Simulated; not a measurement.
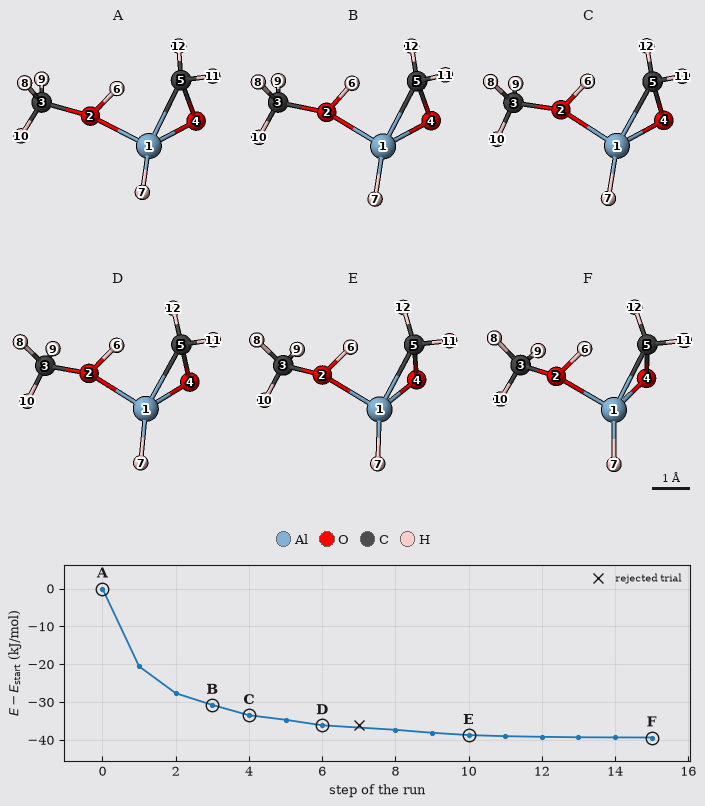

Frames of a constrained relaxation of C$_{2}$H$_{7}$AlO$_{2}$, marked on the history of the run. The picture is a ball-and-stick view, seen at a tilt.

The reaction that was planned forms O2–H6, Al1–C5 and breaks Al1–O2, C5–H6 (atoms numbered from 1 in input order).

Level of theory: RKS PBE0-D4/def2-SVP.

Input
```yaml
crystal:
  periodic: [false, false, false]
  atoms:
    - {symbol: Al, position_ang: [-0.921400, -0.265500, -1.060400]}
    - {symbol: O, position_ang: [0.266100, -0.674800, 0.255100]}
    - {symbol: C, position_ang: [1.093700, -1.259300, 1.245000]}
    - {symbol: O, position_ang: [-1.982700, 0.957400, -0.629500]}
    - {symbol: C, position_ang: [-0.603600, 1.681700, -0.743700]}
    - {symbol: H, position_ang: [0.319700, 0.392900, 0.043600]}
    - {symbol: H, position_ang: [-0.863900, -1.248600, -2.199100]}
    - {symbol: H, position_ang: [2.142700, -1.037800, 1.035100]}
    - {symbol: H, position_ang: [0.829100, -0.881400, 2.234700]}
    - {symbol: H, position_ang: [0.942700, -2.337800, 1.219800]}
    - {symbol: H, position_ang: [-0.712300, 2.387900, -1.569400]}
    - {symbol: H, position_ang: [-0.510100, 2.285300, 0.168800]}
basis:
  gaussian: {orbitals: def2-SVP}
hamiltonian: {xc: pbe0, dispersion: d4}
relax: {f_tol: 0.04, max_steps: 150, escape_saddle: false, constraints: [{distance: [1, 5]}, {distance: [0, 4]}, {distance: [0, 1]}, {distance: [4, 5]}]}
```

Run as
```bash
dft run in.yaml --threads 8 --pin off --events-out ev --progress --plain --max-ram 19148MiB
```

**What happens along the run?**

The largest move after the best rigid fit is that of H9, 0.76 Å. Largest moves by element: H 0.76 Å, O 0.67 Å, C 0.24 Å, Al 0.18 Å. Near-neighbour distances that change, for instance: O4–C5 1.562 → 1.463 Å, Al1–H7 1.505 → 1.570 Å, Al1–O4 1.676 → 1.738 Å, C5–H12 1.098 → 1.110 Å. Among the angles between lasting bonds that change: Al1–O2–C3 168.4° → 128.8°, C5–Al1–H7 138.6° → 148.6°, O2–Al1–O4 113.1° → 105.1°. After 14 accepted moves (15 points after the start) the energy has fallen by 39.3 kJ/mol. The largest force component left free by the constraints goes from 1.5 to 0.0098 eV/Å. The line search rejected the trial step at point 7 of the run, counted from 0. Cost: 14 s on 8 threads of Arm Neoverse V2 (shared host). From step 0 to 3: H7 moves most (0.21 Å), energy −30.7 kJ/mol. From step 3 to 4: O2 moves most (0.15 Å), energy −2.71 kJ/mol. From step 4 to 6: H9 moves most (0.21 Å), energy −2.66 kJ/mol. From step 6 to 10: O and H atoms move most (0.25 Å), energy −2.59 kJ/mol. From step 10 to 15: H9 moves most (0.17 Å), energy −0.64 kJ/mol.

| step | E − E(0), kJ/mol | largest force component, eV/Å | note |
| --- | --- | --- | --- |
| 0 | 0.00 | 1.5002 |  |
| 1 | -20.54 | 1.0513 |  |
| 2 | -27.64 | 0.4292 |  |
| 3 | -30.73 | 0.1947 |  |
| 4 | -33.45 | 0.1639 |  |
| 5 | -34.65 | 0.1411 |  |
| 6 | -36.11 | 0.1647 |  |
| 7 | -35.96 | 0.5146 | rejected |
| 8 | -37.30 | 0.1259 |  |
| 9 | -38.09 | 0.0969 |  |
| 10 | -38.69 | 0.1223 |  |
| 11 | -38.99 | 0.1472 |  |
| 12 | -39.15 | 0.0956 |  |
| 13 | -39.28 | 0.0716 |  |
| 14 | -39.31 | 0.0461 |  |
| 15 | -39.33 | 0.0098 |  |
